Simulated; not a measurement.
Molecular dynamics, with input and output: Mo16H (part 1 of 3)

The run: molecular dynamics of Mo16H (defect cell, 17 atoms in the cell). Method and program: DFT PBE, scalar-relativistic, plane waves, PAW, no spin polarisation.

It belongs to a series of runs on one base structure; here: dynamics from the last frame of the run before. Figures and captions count atoms from 1; the log counts them from 0 in places.

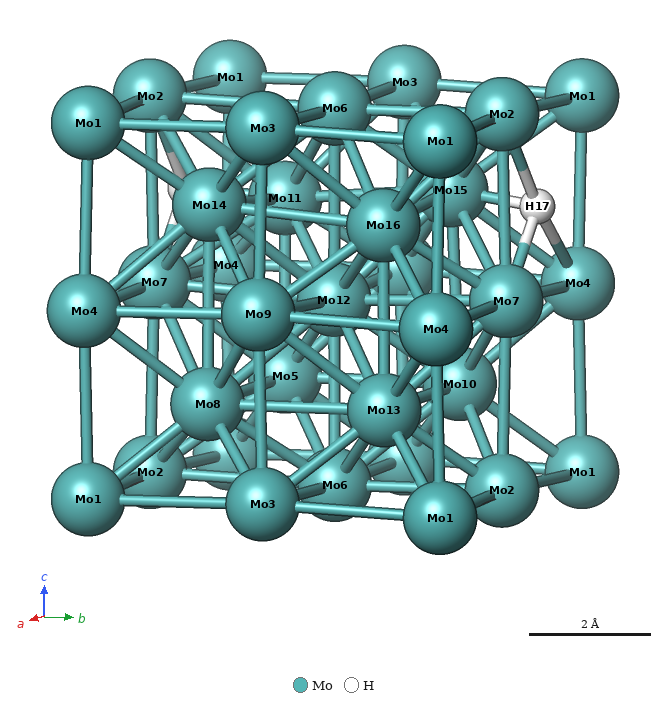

The input geometry (ball-and-stick view of the cell of the calculation, seen slightly off an axis; atoms are numbered from 1 in the order of the input).

### Input file
```yaml
accuracy: low
crystal:
  lattice:
    - [6.3, 0.0, 0.0]
    - [0.0, 6.3, 0.0]
    - [0.0, 0.0, 6.3]
  atoms:
    - { symbol: Mo, position: [-0.01499801, -0.00254852, -0.00227672] }
    - { symbol: Mo, position: [0.50540886, -0.02009261, 0.01085891] }
    - { symbol: Mo, position: [0.00078729, 0.49943632, 0.01100832] }
    - { symbol: Mo, position: [0.00149092, -0.0076892, 0.50050196] }
    - { symbol: Mo, position: [0.25171286, 0.26147557, 0.24771524] }
    - { symbol: Mo, position: [0.50216552, 0.50353396, 0.00214986] }
    - { symbol: Mo, position: [0.50562743, -0.00798111, 0.51528264] }
    - { symbol: Mo, position: [0.76889109, 0.24962858, 0.23696387] }
    - { symbol: Mo, position: [-0.00992289, 0.48295274, 0.51346828] }
    - { symbol: Mo, position: [0.24812606, 0.75580885, 0.25170343] }
    - { symbol: Mo, position: [0.23120252, 0.25332803, 0.71864237] }
    - { symbol: Mo, position: [0.47359619, 0.49005149, 0.48996896] }
    - { symbol: Mo, position: [0.76495482, 0.74989665, 0.24455935] }
    - { symbol: Mo, position: [0.7555528, 0.24945093, 0.76495025] }
    - { symbol: Mo, position: [0.2627342, 0.73750495, 0.7675212] }
    - { symbol: Mo, position: [0.76003058, 0.74556606, 0.73488858] }
    - { symbol: H, position: [0.28784042, -0.00743159, 0.73960024] }
basis:
  ecutwfc: 420.0
kpoints:
  mp_grid: { grid: [3, 3, 3] }
hamiltonian:
  xc: pbe
scf:
  occupations: { method: fermi_dirac, width: 0.05 }
  lower_state_search: "off"
md:
  timestep: 0.5
  n_steps: 300
  ensemble: nvt_langevin
  temperature: 1680.0
  initial_velocities: maxwell_boltzmann
  seed: 649033
  friction: 0.01
```

Run on 4 threads of AMD EPYC (Zen 5), 16 GiB of memory available, shared host.

Launched with:
```bash
dft run input.yaml --threads 4 --pin off --max-ram 10240MiB --backend cpu --events-out ev --progress --plain --runs-dir out
```

### Log
```
Warning: md: disabling space-group detection — thermal motion breaks the input geometry's symmetry, so no spatial operation reduces the k-mesh or symmetrises the density; time reversal is kept, so that k and −k are solved as one point where they differ and the mesh holds both, and exact exchange and, on two spinor components, a DFT+U term hold to it where the run has them: on two components no moment then forms, and a state that bears one, which a typed moment (crystal.atoms[].spin; refused beside efield: under a hybrid functional) reaches, can lie lower, under hf by electronvolts; crystal.symmetry.detect: false (a key that needs symmetry detection or time reversal refuses this as the deck is read) with time_reversal: false beside it drops time reversal too
Engine: dft, x86_64-unknown-linux-gnu
Pseudopotentials: kind: paw
Pseudopotential: Mo, paw, valence charge 14, recommended cutoff 420 eV (normal), Mo.paw
Pseudopotential: H, paw, valence charge 1, recommended cutoff 420 eV (normal), H.paw
Functional definition: PBE
  parameter kappa = 0.804
  parameter beta = 0.06672455060314922
  exchange = pbe_x(kappa = kappa, mu = beta*pi^2/3)
  correlation = pbe_c(beta = beta)
Crystal: 17 atoms, lattice volume = 250.047 Å³
Basis set: ecut = 420 eV, 4945 PW (Γ), exchange–correlation on 90×90×90 points (8 copies of the dense FFT grid, shifted against one another)
Bands: 135, of which v1, the nominal top of the filled ones, is band 113 counted from 1 (112 counted from 0)
Symmetry: 1 space group operations
k-points: 14 of 27 (time reversal used)
Non-local potential: Mo, projectors of the file, l = 0: 3, l = 1: 2, l = 2: 2, l = 3: 1
Non-local potential: H, projectors of the file, l = 0: 2, l = 1: 1
PAW form: soft (Blöchl's): semilocal exchange-correlation on the pseudo side does not see the compensation charge
PAW one-centre angular grid: Mo, 590 points (default); XC on 64 Gauss nodes
PAW one-centre angular grid: H, 110 points (default); XC on 64 Gauss nodes
Initial density: superposition of atomic densities (neutral atoms: chi_scale 0, normalization atom), corrected by the library's trained network
Initial wavefunctions: pseudopotential atomic-orbital guess
Functional: x = pbe(κ = 0.804, μ = 0.2195149727645171), c = pbe(β = 0.06672455060314922)
SCF iter   1: F=—  HF=-79309.855063 eV  |F-HF|=—  |Δ(HF+E_count)|=         —  Δρ=4.53e-3  dr2=6.09e-2  ethr=1.77e-3  ⟨swp⟩=4.0  Hψ=6066  notcnv=0
preconditioner: auto → Kerker (q_TF=auto, 2.681 Å⁻¹)  [metal: Δε(μ)=0.029 eV  Ē_g=4.355 eV  σ=0.050 eV  W_gap=0.14  n_scr=80 (ndim 8)  ℏωp=23.1 eV  f_vac=0.000  D(μ)=9.44/eV (n_scr^D=80)]
SCF iter   2: F=—  HF=-79309.852679 eV  |F-HF|=—  |Δ(HF+E_count)|=   2.38e-3  Δρ=2.44e-3  dr2=1.62e-2  ethr=2.71e-5  ⟨swp⟩=1.0  Hψ=2184  notcnv=0  defer=20
SCF iter   3: F=—  HF=-79309.851076 eV  |F-HF|=—  |Δ(HF+E_count)|=   1.60e-3  Δρ=3.37e-4  dr2=3.34e-4  ethr=7.19e-6  ⟨swp⟩=2.3  Hψ=2357  notcnv=0  defer=20
SCF iter   4: F=—  HF=-79309.851031 eV  |F-HF|=—  |Δ(HF+E_count)|=   4.50e-5  Δρ=5.95e-5  dr2=1.10e-5  ethr=1.48e-7  ⟨swp⟩=2.0  Hψ=2503  notcnv=0  defer=20
SCF iter   5: F=—  HF=-79309.850739 eV  |F-HF|=—  |Δ(HF+E_count)|=   2.92e-4  Δρ=1.33e-5  dr2=4.24e-7  ethr=4.89e-9  ⟨swp⟩=2.0  Hψ=2506  notcnv=0  defer=20
SCF iter   6: F=—  HF=-79309.850739 eV  |F-HF|=—  |Δ(HF+E_count)|=   3.77e-8  Δρ=2.80e-6  dr2=2.19e-8  ethr=1.89e-10  ⟨swp⟩=2.1  Hψ=2685  notcnv=0  defer=20
SCF iter   7: F=-79309.850739 eV  HF=-79309.850739 eV  |F-HF|=2.47e-10  |Δ(HF+E_count)|=  7.28e-10  Δρ=5.48e-7  dr2=6.34e-10  ethr=7.56e-12  ⟨swp⟩=4.0  Hψ=5663  notcnv=0
SCF 1 converged in 7 iterations: F = -79309.850739 eV  dr2 = 6.34e-10
  greatest PAW one-centre occupation: 0.998 electrons in one spin orbital (limit 2), on the Mo atom at site 8 (counted from 0), in its partial waves of l = 0
md step     0: t =     0.00 fs  T =  1581.2 K  F+E_penalty+E_count = -79309.85073906 eV  E_kin = 3.474509 eV  (7 SCF iters)
Initial density: handed on by an earlier stage of this run
Initial wavefunctions: those handed on with the density
iter 1 solved again at ethr=8.53e-7 eV; its pass at ethr=3.10e-3 eV (dr2=1.92e-3 eV) is discarded
SCF iter   1: F=—  HF=-79309.842591 eV  |F-HF|=—  |Δ(HF+E_count)|=         —  Δρ=1.09e-3  dr2=1.94e-3  ethr=8.53e-7  ⟨swp⟩=2.4  Hψ=8564  notcnv=0
preconditioner: auto → Kerker (q_TF=auto, 2.681 Å⁻¹)  [metal: Δε(μ)=0.031 eV  Ē_g=4.352 eV  σ=0.050 eV  W_gap=0.15  n_scr=80 (ndim 8)  ℏωp=23.1 eV  f_vac=0.000  D(μ)=9.56/eV (n_scr^D=80)]
SCF iter   2: F=—  HF=-79309.842380 eV  |F-HF|=—  |Δ(HF+E_count)|=   2.11e-4  Δρ=6.45e-4  dr2=7.01e-4  ethr=8.53e-7  ⟨swp⟩=2.0  Hψ=1904  notcnv=0
SCF iter   3: F=—  HF=-79309.842238 eV  |F-HF|=—  |Δ(HF+E_count)|=   1.42e-4  Δρ=5.32e-5  dr2=5.62e-6  ethr=3.11e-7  ⟨swp⟩=2.0  Hψ=2556  notcnv=0
SCF iter   4: F=—  HF=-79309.841953 eV  |F-HF|=—  |Δ(HF+E_count)|=   2.85e-4  Δρ=1.12e-5  dr2=2.78e-7  ethr=2.50e-9  ⟨swp⟩=2.1  Hψ=2584  notcnv=0
iter 5 did not close the SCF: its close was put off for the readings that it lacked (scf_convergence_deferred on its scf_iter line)
SCF iter   5: F=-79309.841953 eV  HF=-79309.841953 eV  |F-HF|=5.11e-9  |Δ(HF+E_count)|=   1.79e-9  Δρ=1.67e-6  dr2=9.22e-9  ethr=1.24e-10  ⟨swp⟩=2.2  Hψ=2606  notcnv=0
SCF iter   6: F=-79309.841953 eV  HF=-79309.841953 eV  |F-HF|=3.35e-10  |Δ(HF+E_count)|=  8.73e-10  Δρ=3.97e-7  dr2=5.29e-10  ethr=4.10e-12  ⟨swp⟩=2.2  Hψ=5848  notcnv=0
SCF 2 converged in 6 iterations: F = -79309.841953 eV  dr2 = 5.29e-10
md step     1: t =     0.50 fs  T =  1601.0 K  F+E_penalty+E_count = -79309.84195301 eV  E_kin = 3.518099 eV  (6 SCF iters)
[... from here on the SCF iterations and repeated set-up lines of each step are left out, up to the last step ...]
SCF 3 converged in 6 iterations: F = -79309.833264 eV  dr2 = 6.34e-10
md step     2: t =     1.00 fs  T =  1642.0 K  F+E_penalty+E_count = -79309.83326408 eV  E_kin = 3.608102 eV  (6 SCF iters)
md step     3: t =     1.50 fs  T =  1621.9 K  F+E_penalty+E_count = -79309.82332370 eV  E_kin = 3.564059 eV  (6 SCF iters)
md step     4: t =     2.00 fs  T =  1562.4 K  F+E_penalty+E_count = -79309.81199264 eV  E_kin = 3.433276 eV  (6 SCF iters)
md step     5: t =     2.50 fs  T =  1522.5 K  F+E_penalty+E_count = -79309.80087589 eV  E_kin = 3.345645 eV  (4 SCF iters)
md step     6: t =     3.00 fs  T =  1531.7 K  F+E_penalty+E_count = -79309.79085462 eV  E_kin = 3.365841 eV  (4 SCF iters)
md step     7: t =     3.50 fs  T =  1491.8 K  F+E_penalty+E_count = -79309.78182441 eV  E_kin = 3.278016 eV  (4 SCF iters)
md step     8: t =     4.00 fs  T =  1503.1 K  F+E_penalty+E_count = -79309.77588584 eV  E_kin = 3.302947 eV  (4 SCF iters)
md step     9: t =     4.50 fs  T =  1428.1 K  F+E_penalty+E_count = -79309.77197696 eV  E_kin = 3.138203 eV  (5 SCF iters)
md step    10: t =     5.00 fs  T =  1407.1 K  F+E_penalty+E_count = -79309.76831510 eV  E_kin = 3.091979 eV  (6 SCF iters)
md step    11: t =     5.50 fs  T =  1392.4 K  F+E_penalty+E_count = -79309.76634328 eV  E_kin = 3.059635 eV  (5 SCF iters)
md step    12: t =     6.00 fs  T =  1388.9 K  F+E_penalty+E_count = -79309.76190439 eV  E_kin = 3.052030 eV  (4 SCF iters)
md step    13: t =     6.50 fs  T =  1340.7 K  F+E_penalty+E_count = -79309.75080711 eV  E_kin = 2.946152 eV  (4 SCF iters)
md step    14: t =     7.00 fs  T =  1327.5 K  F+E_penalty+E_count = -79309.73258294 eV  E_kin = 2.916993 eV  (4 SCF iters)
md step    15: t =     7.50 fs  T =  1332.2 K  F+E_penalty+E_count = -79309.70544698 eV  E_kin = 2.927336 eV  (4 SCF iters)
md step    16: t =     8.00 fs  T =  1353.8 K  F+E_penalty+E_count = -79309.67022659 eV  E_kin = 2.974933 eV  (4 SCF iters)
md step    17: t =     8.50 fs  T =  1347.8 K  F+E_penalty+E_count = -79309.63352751 eV  E_kin = 2.961607 eV  (4 SCF iters)
md step    18: t =     9.00 fs  T =  1234.5 K  F+E_penalty+E_count = -79309.60112749 eV  E_kin = 2.712641 eV  (4 SCF iters)
md step    19: t =     9.50 fs  T =  1233.6 K  F+E_penalty+E_count = -79309.57472220 eV  E_kin = 2.710777 eV  (4 SCF iters)
md step    20: t =    10.00 fs  T =  1216.1 K  F+E_penalty+E_count = -79309.56114571 eV  E_kin = 2.672272 eV  (6 SCF iters)
md step    21: t =    10.50 fs  T =  1166.3 K  F+E_penalty+E_count = -79309.56468814 eV  E_kin = 2.562852 eV  (4 SCF iters)
md step    22: t =    11.00 fs  T =  1144.2 K  F+E_penalty+E_count = -79309.58119226 eV  E_kin = 2.514220 eV  (4 SCF iters)
md step    23: t =    11.50 fs  T =  1125.4 K  F+E_penalty+E_count = -79309.60544626 eV  E_kin = 2.472871 eV  (4 SCF iters)
md step    24: t =    12.00 fs  T =  1113.3 K  F+E_penalty+E_count = -79309.63162720 eV  E_kin = 2.446395 eV  (4 SCF iters)
md step    25: t =    12.50 fs  T =  1116.5 K  F+E_penalty+E_count = -79309.65402071 eV  E_kin = 2.453353 eV  (4 SCF iters)
md step    26: t =    13.00 fs  T =  1162.9 K  F+E_penalty+E_count = -79309.66895065 eV  E_kin = 2.555400 eV  (4 SCF iters)
md step    27: t =    13.50 fs  T =  1146.9 K  F+E_penalty+E_count = -79309.66990780 eV  E_kin = 2.520299 eV  (4 SCF iters)
md step    28: t =    14.00 fs  T =  1109.5 K  F+E_penalty+E_count = -79309.65184855 eV  E_kin = 2.438066 eV  (4 SCF iters)
md step    29: t =    14.50 fs  T =  1136.6 K  F+E_penalty+E_count = -79309.61100291 eV  E_kin = 2.497630 eV  (4 SCF iters)
md step    30: t =    15.00 fs  T =  1105.2 K  F+E_penalty+E_count = -79309.55095385 eV  E_kin = 2.428487 eV  (6 SCF iters)
md step    31: t =    15.50 fs  T =  1080.2 K  F+E_penalty+E_count = -79309.48037003 eV  E_kin = 2.373594 eV  (4 SCF iters)
md step    32: t =    16.00 fs  T =   998.5 K  F+E_penalty+E_count = -79309.40607081 eV  E_kin = 2.194180 eV  (4 SCF iters)
md step    33: t =    16.50 fs  T =   986.6 K  F+E_penalty+E_count = -79309.33390778 eV  E_kin = 2.167939 eV  (4 SCF iters)
md step    34: t =    17.00 fs  T =   989.2 K  F+E_penalty+E_count = -79309.27021964 eV  E_kin = 2.173727 eV  (4 SCF iters)
md step    35: t =    17.50 fs  T =  1013.5 K  F+E_penalty+E_count = -79309.22536198 eV  E_kin = 2.227089 eV  (4 SCF iters)
md step    36: t =    18.00 fs  T =  1051.0 K  F+E_penalty+E_count = -79309.20983622 eV  E_kin = 2.309580 eV  (4 SCF iters)
md step    37: t =    18.50 fs  T =  1022.6 K  F+E_penalty+E_count = -79309.22187597 eV  E_kin = 2.247059 eV  (4 SCF iters)
md step    38: t =    19.00 fs  T =  1036.0 K  F+E_penalty+E_count = -79309.25404459 eV  E_kin = 2.276473 eV  (4 SCF iters)
md step    39: t =    19.50 fs  T =   999.0 K  F+E_penalty+E_count = -79309.29748839 eV  E_kin = 2.195240 eV  (4 SCF iters)
md step    40: t =    20.00 fs  T =  1038.0 K  F+E_penalty+E_count = -79309.34220008 eV  E_kin = 2.280977 eV  (6 SCF iters)
md step    41: t =    20.50 fs  T =  1078.9 K  F+E_penalty+E_count = -79309.38093406 eV  E_kin = 2.370819 eV  (4 SCF iters)
md step    42: t =    21.00 fs  T =  1116.2 K  F+E_penalty+E_count = -79309.40398550 eV  E_kin = 2.452664 eV  (4 SCF iters)
md step    43: t =    21.50 fs  T =  1110.0 K  F+E_penalty+E_count = -79309.40631964 eV  E_kin = 2.439060 eV  (4 SCF iters)
md step    44: t =    22.00 fs  T =  1134.4 K  F+E_penalty+E_count = -79309.38855385 eV  E_kin = 2.492764 eV  (4 SCF iters)
md step    45: t =    22.50 fs  T =  1101.5 K  F+E_penalty+E_count = -79309.35437351 eV  E_kin = 2.420448 eV  (4 SCF iters)
md step    46: t =    23.00 fs  T =  1109.7 K  F+E_penalty+E_count = -79309.31702100 eV  E_kin = 2.438489 eV  (4 SCF iters)
md step    47: t =    23.50 fs  T =  1062.2 K  F+E_penalty+E_count = -79309.28776317 eV  E_kin = 2.333998 eV  (4 SCF iters)
md step    48: t =    24.00 fs  T =  1071.3 K  F+E_penalty+E_count = -79309.26431167 eV  E_kin = 2.354123 eV  (4 SCF iters)
md step    49: t =    24.50 fs  T =  1108.0 K  F+E_penalty+E_count = -79309.24524825 eV  E_kin = 2.434766 eV  (4 SCF iters)
md step    50: t =    25.00 fs  T =  1060.5 K  F+E_penalty+E_count = -79309.23882792 eV  E_kin = 2.330444 eV  (6 SCF iters)
md step    51: t =    25.50 fs  T =  1020.0 K  F+E_penalty+E_count = -79309.24535913 eV  E_kin = 2.241417 eV  (4 SCF iters)
md step    52: t =    26.00 fs  T =  1080.5 K  F+E_penalty+E_count = -79309.26070837 eV  E_kin = 2.374295 eV  (4 SCF iters)
md step    53: t =    26.50 fs  T =  1037.5 K  F+E_penalty+E_count = -79309.27723620 eV  E_kin = 2.279852 eV  (4 SCF iters)
md step    54: t =    27.00 fs  T =  1009.8 K  F+E_penalty+E_count = -79309.29068779 eV  E_kin = 2.218978 eV  (4 SCF iters)
md step    55: t =    27.50 fs  T =  1014.1 K  F+E_penalty+E_count = -79309.29596267 eV  E_kin = 2.228350 eV  (4 SCF iters)
md step    56: t =    28.00 fs  T =   960.7 K  F+E_penalty+E_count = -79309.28567186 eV  E_kin = 2.111121 eV  (4 SCF iters)
md step    57: t =    28.50 fs  T =   940.9 K  F+E_penalty+E_count = -79309.26114077 eV  E_kin = 2.067541 eV  (4 SCF iters)
md step    58: t =    29.00 fs  T =   903.9 K  F+E_penalty+E_count = -79309.22738516 eV  E_kin = 1.986180 eV  (4 SCF iters)
md step    59: t =    29.50 fs  T =   893.9 K  F+E_penalty+E_count = -79309.18768438 eV  E_kin = 1.964350 eV  (4 SCF iters)
md step    60: t =    30.00 fs  T =   913.9 K  F+E_penalty+E_count = -79309.14717407 eV  E_kin = 2.008142 eV  (6 SCF iters)
md step    61: t =    30.50 fs  T =   883.9 K  F+E_penalty+E_count = -79309.11506423 eV  E_kin = 1.942235 eV  (4 SCF iters)
md step    62: t =    31.00 fs  T =   889.7 K  F+E_penalty+E_count = -79309.09269957 eV  E_kin = 1.955094 eV  (4 SCF iters)
md step    63: t =    31.50 fs  T =   844.8 K  F+E_penalty+E_count = -79309.08088237 eV  E_kin = 1.856482 eV  (4 SCF iters)
md step    64: t =    32.00 fs  T =   857.7 K  F+E_penalty+E_count = -79309.07856276 eV  E_kin = 1.884636 eV  (4 SCF iters)
md step    65: t =    32.50 fs  T =   828.9 K  F+E_penalty+E_count = -79309.08794471 eV  E_kin = 1.821543 eV  (4 SCF iters)
md step    66: t =    33.00 fs  T =   845.0 K  F+E_penalty+E_count = -79309.11061155 eV  E_kin = 1.856862 eV  (4 SCF iters)
md step    67: t =    33.50 fs  T =   899.0 K  F+E_penalty+E_count = -79309.14337515 eV  E_kin = 1.975440 eV  (4 SCF iters)
md step    68: t =    34.00 fs  T =   940.0 K  F+E_penalty+E_count = -79309.18286685 eV  E_kin = 2.065506 eV  (4 SCF iters)
md step    69: t =    34.50 fs  T =   970.1 K  F+E_penalty+E_count = -79309.22268734 eV  E_kin = 2.131671 eV  (4 SCF iters)
md step    70: t =    35.00 fs  T =   958.3 K  F+E_penalty+E_count = -79309.25872443 eV  E_kin = 2.105760 eV  (6 SCF iters)
md step    71: t =    35.50 fs  T =  1026.4 K  F+E_penalty+E_count = -79309.28752198 eV  E_kin = 2.255460 eV  (4 SCF iters)
md step    72: t =    36.00 fs  T =  1021.5 K  F+E_penalty+E_count = -79309.30780668 eV  E_kin = 2.244643 eV  (4 SCF iters)
md step    73: t =    36.50 fs  T =  1064.5 K  F+E_penalty+E_count = -79309.31800129 eV  E_kin = 2.339063 eV  (4 SCF iters)
md step    74: t =    37.00 fs  T =  1002.7 K  F+E_penalty+E_count = -79309.32083442 eV  E_kin = 2.203302 eV  (4 SCF iters)
md step    75: t =    37.50 fs  T =   976.7 K  F+E_penalty+E_count = -79309.32032771 eV  E_kin = 2.146224 eV  (4 SCF iters)
md step    76: t =    38.00 fs  T =   880.4 K  F+E_penalty+E_count = -79309.31829476 eV  E_kin = 1.934513 eV  (4 SCF iters)
md step    77: t =    38.50 fs  T =   931.5 K  F+E_penalty+E_count = -79309.31567065 eV  E_kin = 2.046937 eV  (4 SCF iters)
md step    78: t =    39.00 fs  T =   912.0 K  F+E_penalty+E_count = -79309.31388370 eV  E_kin = 2.004034 eV  (4 SCF iters)
md step    79: t =    39.50 fs  T =   925.5 K  F+E_penalty+E_count = -79309.31818976 eV  E_kin = 2.033709 eV  (4 SCF iters)
md step    80: t =    40.00 fs  T =   992.7 K  F+E_penalty+E_count = -79309.32947775 eV  E_kin = 2.181406 eV  (6 SCF iters)
md step    81: t =    40.50 fs  T =   981.5 K  F+E_penalty+E_count = -79309.34253174 eV  E_kin = 2.156788 eV  (4 SCF iters)
md step    82: t =    41.00 fs  T =  1018.9 K  F+E_penalty+E_count = -79309.35290859 eV  E_kin = 2.238865 eV  (4 SCF iters)
md step    83: t =    41.50 fs  T =  1072.7 K  F+E_penalty+E_count = -79309.36056734 eV  E_kin = 2.357139 eV  (4 SCF iters)
md step    84: t =    42.00 fs  T =  1101.3 K  F+E_penalty+E_count = -79309.36573930 eV  E_kin = 2.420119 eV  (4 SCF iters)
md step    85: t =    42.50 fs  T =  1123.8 K  F+E_penalty+E_count = -79309.36794917 eV  E_kin = 2.469471 eV  (4 SCF iters)
md step    86: t =    43.00 fs  T =  1160.2 K  F+E_penalty+E_count = -79309.36925526 eV  E_kin = 2.549521 eV  (4 SCF iters)
md step    87: t =    43.50 fs  T =  1139.1 K  F+E_penalty+E_count = -79309.36974424 eV  E_kin = 2.503155 eV  (4 SCF iters)
```

Cost: the PBE dynamics run behind this (17 atoms in its input) took 13 min of wall time on 4 threads of AMD EPYC 9R45 (Zen 5). The machine was shared with other jobs. The program was a development build.
